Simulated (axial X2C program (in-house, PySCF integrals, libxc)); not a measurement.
# SgC: relativistic diatomic calculation

System: SgC, single determinant with Ω = 0.
Method: PBE0, two-component X2C with atomic mean-field Coulomb and Gaunt terms, Sg dyall-cv3z, C dyall-v3z (cores contracted) (axial X2C program (in-house, PySCF integrals, libxc)).

## The input
```
{"zs": [106, 6], "q": 0, "bas": ["dyall-cv3z", "dyall-v3z"], "levels": ["PBE0", "HF", "PBE50"], "cc": true, "r0": 1.95, "thr": -1.0, "nmax": 90, "npts": 10, "nst": 2, "ntry": 6}
```

The line is the task of a batch: nuclear charges, charge, bases, the levels to run, a first guess of the distance and further settings. This report covers PBE0 with spin-orbit coupling. The log is that of the reference distance 1.793 Å.

The run was one of a batch that the task file lists, launched with:
```bash
python <driver script> task.json out
```

## The program's output
```
two-component X2C + atomic mean field  PBE0
basis functions 264  fitting functions 1197  grid points 5077
iter        total energy     max residual
   1     -40697.599228591     4.93e+01
   2     -40700.959556414     4.21e+01
   3     -40702.643419544     2.96e+01
   4     -40704.177582262     7.67e+00
   5     -40704.464486137     4.80e+00
   6     -40704.688794124     2.55e+00
   7     -40704.739743197     3.15e+00
   8     -40704.753474708     2.67e+00
   9     -40704.802209865     8.02e-01
  10     -40704.808830769     1.04e+00
  11     -40704.814904646     6.66e-01
  12     -40704.817199069     4.54e-01
  13     -40704.819626247     4.17e-01
  14     -40704.819883566     3.63e-01
  15     -40704.821692701     5.54e-02
  16     -40704.822047369     4.00e-02
  17     -40704.822435509     4.85e-02
  18     -40704.822611526     6.36e-02
  19     -40704.822676297     3.29e-02
  20     -40704.822715112     1.57e-02
  21     -40704.822739471     1.40e-02
  22     -40704.822751798     1.17e-02
  23     -40704.822764071     7.91e-03
  24     -40704.822769059     1.34e-02
  25     -40704.822772503     5.12e-03
  26     -40704.822774427     3.48e-03
  27     -40704.822774932     9.67e-04
  28     -40704.822775095     1.09e-03
  29     -40704.822775169     5.06e-04
  30     -40704.822775197     6.75e-04
  31     -40704.822775215     3.83e-04
  32     -40704.822775221     1.32e-04
  33     -40704.822775222     1.85e-04
  34     -40704.822775223     1.57e-04
  35     -40704.822775223     6.60e-05
  36     -40704.822775223     9.66e-05
  37     -40704.822775223     4.32e-05
  38     -40704.822775223     6.65e-05
  39     -40704.822775223     2.93e-05
  40     -40704.822775223     1.54e-05
converged
one-electron -55223.86343119  Coulomb 15030.62956452  exact exchange -158.84879093  xc functional -489.47364704  nuclear repulsion 187.70591531  atomic mean-field constant -50.97238589
```

## The points of the curve

```tsv
R (Å)	E (hartree)	dipole (D; origin at the first atom, positive when the second is positive)	highest filled (eV)	lowest empty (eV)
1.685	−40704.812795	−3.92	−6.50	−4.08
1.739	−40704.820761	−4.08	−6.50	−4.05
1.793	−40704.822775	−4.19	−6.48	−4.02
1.856	−40704.819521	−4.27	−6.43	−3.97
1.919	−40704.811954	−4.30	−6.36	−3.92
```

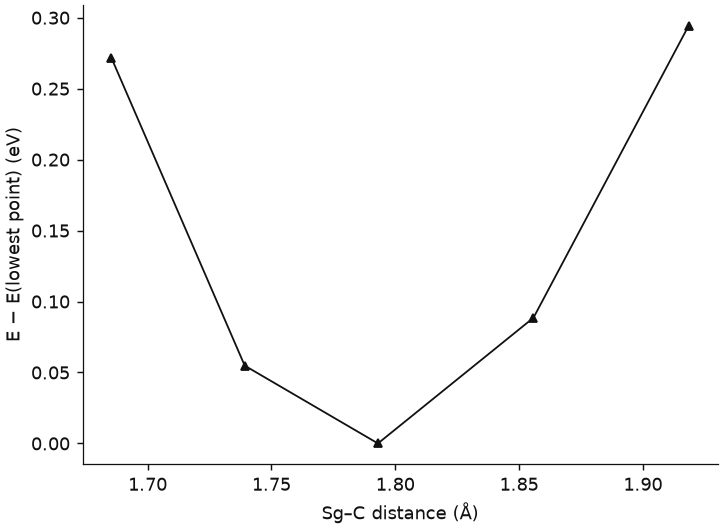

Energy at 5 bond lengths, for one set of occupations held fixed; the line joins the points. A polynomial of degree 3 through 5 points gives rₑ = 1.788 Å, ωₑ = 1011 cm⁻¹ and Bₑ = 0.4592 cm⁻¹. The minimum lies 5.11 eV below Sg + C, each computed as one determinant at the same level.

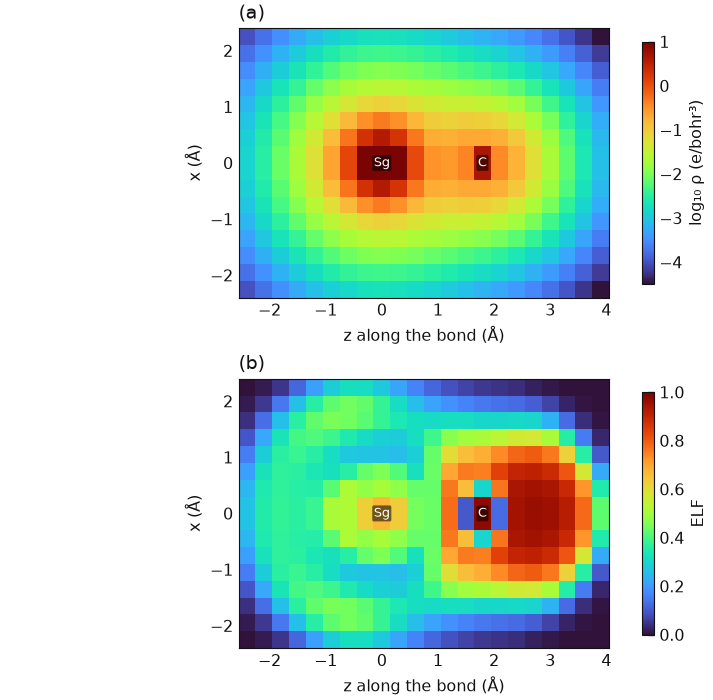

(a) electron density on a logarithmic scale; (b) electron localisation function, in a plane that holds the axis, at 1.79 Å, on points 0.3 Å apart (one half computed, the other mirrored); the structure near the nuclei is finer than these points.

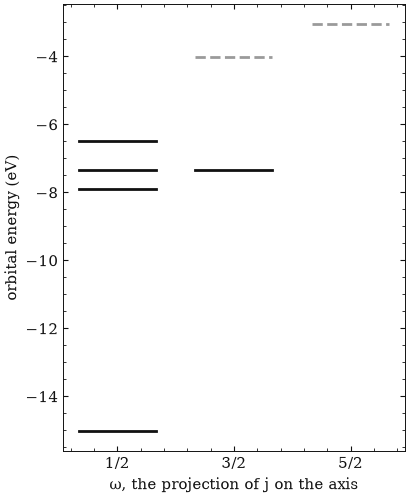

Orbital energies near the frontier at 1.79 Å, filled (solid) and empty (dashed); the Kramers partners at −ω are degenerate and not drawn. The highest filled spinor (1/2; 44 % C p, 34 % Sg d) lies at −6.48 eV, the lowest empty one (3/2; 89 % Sg d, 9 % C p) at −4.02 eV.

## Results in brief

- outcome: converged
- bond length rₑ: 1.788 Å
- ωₑ: 1011 cm⁻¹
- energy at the minimum: −40704.82279 hartree
- depth below the fragments: 5.11 eV
- hardware: 1 thread of Arm Neoverse V1, 24 GiB of memory available, shared host
- wall time: 16 s
- peak memory: 0.75 GiB

## Notes

Caveats: 5 of the 10 points asked for were kept.
